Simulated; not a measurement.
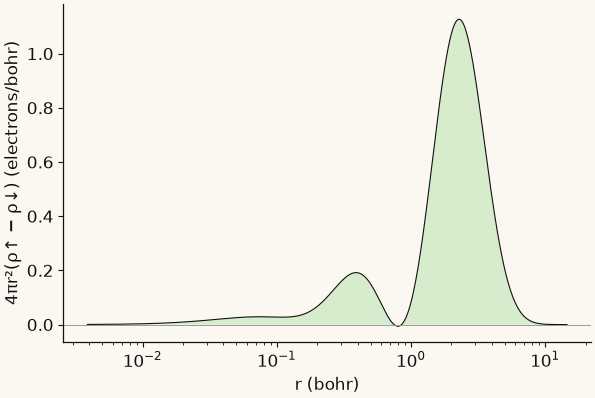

Atomic aluminium (Al) in the configuration [Ne] 3s1 3p2 (high spin). Level of theory: non-relativistic Kohn-Sham, LDA (Slater exchange, Perdew-Wang correlation), spin-polarised, spherical densities, point nucleus. Computed with the in-house radial solver.

The plot shows the radial spin density.

### Read the plot.

The curve integrates to 3 unpaired electrons, held by 3s (+1) and 3p (+2). Its largest value, 1.13 electrons/bohr, lies near r = 2.3 bohr. Regions of the opposite sign are negligible. At the nucleus the spin density is 3.16 bohr⁻³.

Run time: the run behind this took 0.08 s of wall time on one thread (processor not recorded).
